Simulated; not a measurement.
# Geometry relaxation of SF5

The run: geometry relaxation of SF5, multiplicity 2. Method and program: PBE0/def2-SVP, UKS.

Figures and captions count atoms from 1; the log counts them from 0 in places.

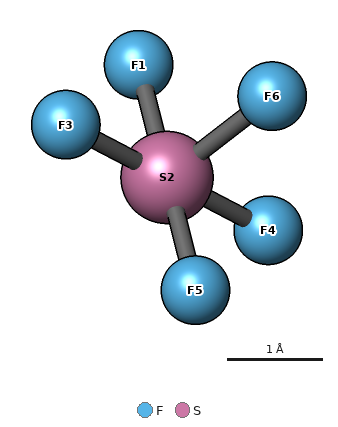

**Figure 1.** The input geometry (ball-and-stick view, seen at a tilt; atoms are numbered from 1 in the order of the input). Bond lengths as drawn: F–S 1.57 Å.

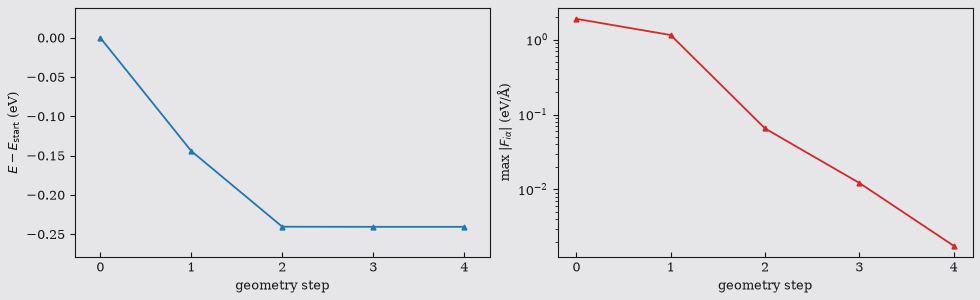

**Figure 2.** Progress of the relaxation, step by step (the first geometry is step 0 here and step 1 in the log).

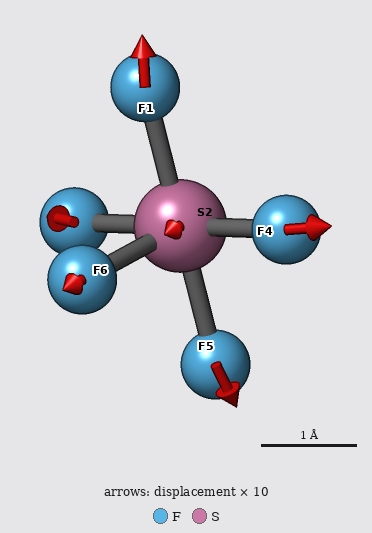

**Figure 3.** The starting structure with the displacements as red arrows, magnified 10 times (ball-and-stick view, seen at a tilt). The two geometries are laid on each other by the best rigid fit. The largest moves after the best rigid fit, 0.057 Å, are those of F1, F3, F4 and F5. By element the largest moves are F 0.057 Å, S 0.026 Å. Distances before and after: F1–S2 1.565 → 1.620 Å, S2–F6 1.565 → 1.571 Å. Among the angles that change: F1–S2–F5 180.0° → 177.1°. The energy falls by 0.241 eV in 4 geometry steps. Largest force component: 1.9 eV/Å at the start, 0.0018 eV/Å at the end. (Atoms are counted from 1 in the order of the input.)

The input and output of the run follow.

## Input file
```yaml
crystal:
  periodic: [false, false, false]
  atoms:
    - symbol: F
      position_ang: [-0.566040, -1.308390, 0.646140]
    - symbol: S
      position_ang: [-0.000000, 0.000000, -0.000000]
    - symbol: F
      position_ang: [1.164640, 0.012530, 1.045590]
    - symbol: F
      position_ang: [-1.164600, -0.012550, -1.045640]
    - symbol: F
      position_ang: [0.565990, 1.308430, -0.646120]
    - symbol: F
      position_ang: [-0.879260, 0.858880, 0.969040]
basis:
  gaussian: {orbitals: def2-SVP}
magnetization: {spin_polarized: true, initial_magnetization: 1}
hamiltonian: {xc: {name: PBE0}}
relax: {}
```

Run as:
```bash
dft run molecule.yaml --threads 1 --pin off --max-ram 3480MiB --events-out events.jsonl --progress --plain --runs-dir runs
```

## Log
```
The last accepted step is kept in runs//last_step.txt (removed where the run ends without a failure and the disk answers)
Functional definition: PBE0
  name "PBE0"
  parameter a = 0.25
  parameter kappa = 0.804
  parameter beta = 0.06672455060314922
  exchange = (1 - a)*pbe_x(kappa = kappa, mu = beta*pi^2/3) + a*exact_x
  correlation = pbe_c(beta = beta)
879 factors; integrals over basis functions are off by at most 1.3e-4 eV
mean field evaluation 1: about -24378.1695 eV, gradient 4.5e1 eV
mean field evaluation 2: about -24371.4948 eV, gradient 6.6e1 eV
mean field evaluation 4: about -24384.5949 eV, gradient 1.4e0 eV
mean field evaluation 8: about -24384.6643 eV, gradient 7.9e-3 eV
mean field evaluation 16: about -24384.6643 eV, gradient 2.5e-5 eV
mean field -24384.66428697 eV, -896.1198840269 hartree, gradient 2.5e-5 eV, S^2 0.752617; 0 other end points of the search recorded, 0 dependent functions left out
the calculation of the forces begins
reference -24384.66429403 eV, -896.1198842864 hartree; 31, 30 occupied and 57, 58 virtual orbitals, 879 factors
relax step   1: F+E_penalty+E_count = -24384.66428697 eV  Δ(F+E_penalty+E_count) = +0.000e0 eV  max|allowed force component| = 1.896e0 eV/Å  Δτ_max = 0.0000 Å  (27 SCF iters, accepted)
these checks for a lower state are left out or cut short: starts, cluster_reference, orbital_swaps, neighbouring_geometries, increment
879 factors; integrals over basis functions are off by at most 1.3e-4 eV
mean field -24384.80839041 eV, -896.1251797309 hartree, gradient 1.6e-5 eV, S^2 0.753023; 0 other end points of the search recorded, 0 dependent functions left out
the calculation of the forces begins
reference -24384.80839730 eV, -896.1251799841 hartree; 31, 30 occupied and 57, 58 virtual orbitals, 879 factors
relax step   2: F+E_penalty+E_count = -24384.80839041 eV  Δ(F+E_penalty+E_count) = -1.441e-1 eV  max|allowed force component| = 1.152e0 eV/Å  Δτ_max = 0.0199 Å  (33 SCF iters, accepted)
these checks for a lower state are left out or cut short: starts, cluster_reference, orbital_swaps, neighbouring_geometries, increment
879 factors; integrals over basis functions are off by at most 1.4e-4 eV
mean field -24384.90472672 eV, -896.1287200250 hartree, gradient 1.2e-5 eV, S^2 0.753968; 0 other end points of the search recorded, 0 dependent functions left out
the calculation of the forces begins
reference -24384.90473344 eV, -896.1287202717 hartree; 31, 30 occupied and 57, 58 virtual orbitals, 879 factors
relax step   3: F+E_penalty+E_count = -24384.90472672 eV  Δ(F+E_penalty+E_count) = -9.634e-2 eV  max|allowed force component| = 6.514e-2 eV/Å  Δτ_max = 0.0368 Å  (33 SCF iters, accepted)
these checks for a lower state are left out or cut short: starts, cluster_reference, orbital_swaps, neighbouring_geometries, increment
879 factors; integrals over basis functions are off by at most 1.4e-4 eV
mean field evaluation 32: about -24384.9047 eV, gradient 1.9e-1 eV
mean field -24384.90485554 eV, -896.1287247590 hartree, gradient 2.2e-5 eV, S^2 0.753972; 0 other end points of the search recorded, 0 dependent functions left out
the calculation of the forces begins
reference -24384.90486225 eV, -896.1287250054 hartree; 31, 30 occupied and 57, 58 virtual orbitals, 879 factors
relax step   4: F+E_penalty+E_count = -24384.90485554 eV  Δ(F+E_penalty+E_count) = -1.288e-4 eV  max|allowed force component| = 1.220e-2 eV/Å  Δτ_max = 0.0016 Å  (26 SCF iters, accepted)
these checks for a lower state are left out or cut short: starts, cluster_reference, orbital_swaps, neighbouring_geometries, increment
879 factors; integrals over basis functions are off by at most 1.4e-4 eV
mean field -24384.90485930 eV, -896.1287248973 hartree, gradient 3.1e-5 eV, S^2 0.753969; 0 other end points of the search recorded, 0 dependent functions left out
the calculation of the forces begins
reference -24384.90486601 eV, -896.1287251438 hartree; 31, 30 occupied and 57, 58 virtual orbitals, 879 factors
relax step   5: F+E_penalty+E_count = -24384.90485930 eV  Δ(F+E_penalty+E_count) = -3.763e-6 eV  max|allowed force component| = 1.768e-3 eV/Å  Δτ_max = 0.0004 Å  (23 SCF iters, accepted)
879 factors; integrals over basis functions are off by at most 1.4e-4 eV
mean field -24384.90485930 eV, -896.1287248973 hartree, gradient 3.1e-5 eV, S^2 0.753969; 1 other end points of the search recorded, 0 dependent functions left out
the calculation of the forces begins
reference -24384.90486601 eV, -896.1287251438 hartree; 31, 30 occupied and 57, 58 virtual orbitals, 879 factors
Total energy: -24384.90486601 eV, -896.1287251438 hartree
Atom 0 at    -0.577607    -1.362182     0.659678 Å, force    -0.001028    -0.000121     0.001146 eV/Å
Atom 1 at    -0.014819     0.014475     0.016325 Å, force     0.001604    -0.001568    -0.001768 eV/Å
Atom 2 at     1.213548     0.004967     1.073133 Å, force     0.000017     0.000680     0.001392 eV/Å
Atom 3 at    -1.197148    -0.020988    -1.091220 Å, force    -0.001393     0.000665     0.000125 eV/Å
Atom 4 at     0.594005     1.346162    -0.677764 Å, force    -0.000345     0.001461     0.000366 eV/Å
Atom 5 at    -0.897250     0.876467     0.988857 Å, force     0.001145    -0.001117    -0.001261 eV/Å
Dipole moment:     0.063618    -0.062145    -0.070114 e Å
```

## Trajectory as extended XYZ (Å, eV, eV/Å), 5 frames, from step=1 to step=5
```
6
Properties=species:S:1:pos:R:3:forces:R:3 step=1 energy=-24384.66429
F    -0.5660   -1.3084    0.6461   -0.5272  -1.8957   0.6100
S     0.0000    0.0000    0.0000   -0.2398   0.2343   0.2639
F     1.1646    0.0125    1.0456    1.7138  -0.1847   1.1274
F    -1.1646   -0.0126   -1.0456   -1.3024  -0.2172  -1.5805
F     0.5660    1.3084   -0.6461    0.9388   1.4933  -1.0634
F    -0.8793    0.8589    0.9690   -0.5831   0.5698   0.6426
6
Properties=species:S:1:pos:R:3:forces:R:3 step=2 energy=-24384.80839
F    -0.5699   -1.3273    0.6506   -0.3129  -1.1518   0.3624
S    -0.0038    0.0037    0.0042   -0.2853   0.2788   0.3142
F     1.1819    0.0097    1.0550    1.0419  -0.1174   0.6752
F    -1.1757   -0.0157   -1.0618   -0.7816  -0.1370  -0.9620
F     0.5760    1.3214   -0.6574    0.5734   0.8972  -0.6493
F    -0.8877    0.8671    0.9783   -0.2356   0.2302   0.2596
6
Properties=species:S:1:pos:R:3:forces:R:3 step=3 energy=-24384.90473
F    -0.5777   -1.3621    0.6598   -0.0030  -0.0021   0.0034
S    -0.0154    0.0150    0.0169    0.0591  -0.0577  -0.0651
F     1.2135    0.0051    1.0733    0.0016   0.0015   0.0044
F    -1.1973   -0.0209   -1.0911   -0.0046   0.0014  -0.0011
F     0.5939    1.3463   -0.6777    0.0001   0.0049  -0.0001
F    -0.8963    0.8755    0.9878   -0.0532   0.0519   0.0586
6
Properties=species:S:1:pos:R:3:forces:R:3 step=4 energy=-24384.90486
F    -0.5777   -1.3622    0.6598    0.0030   0.0015  -0.0034
S    -0.0146    0.0143    0.0161   -0.0111   0.0108   0.0122
F     1.2136    0.0050    1.0733   -0.0011  -0.0016  -0.0043
F    -1.1973   -0.0209   -1.0912    0.0044  -0.0016   0.0007
F     0.5940    1.3463   -0.6777    0.0003  -0.0047  -0.0003
F    -0.8972    0.8764    0.9888    0.0044  -0.0043  -0.0049
6
Properties=species:S:1:pos:R:3:forces:R:3 step=5 energy=-24384.90486
F    -0.5776   -1.3622    0.6597   -0.0010  -0.0001   0.0011
S    -0.0148    0.0145    0.0163    0.0016  -0.0016  -0.0018
F     1.2135    0.0050    1.0731    0.0000   0.0007   0.0014
F    -1.1971   -0.0210   -1.0912   -0.0014   0.0007   0.0001
F     0.5940    1.3462   -0.6778   -0.0003   0.0015   0.0004
F    -0.8972    0.8765    0.9889    0.0011  -0.0011  -0.0013
```

## Summary

| quantity | value |
| --- | --- |
| outcome | converged |
| total energy | −896.128725 hartree |
| basis functions | 88 |
| largest force | 0.003 eV/Å |
| ⟨S²⟩ | 0.754 |
| SCF solution under orbital rotations | stable |
| dipole moment | 0.54 D |
| hardware | 1 thread of Arm Neoverse V2, 112 GiB of memory available, shared host |
| wall time | 33 s |
| peak memory | 0.25 GiB |
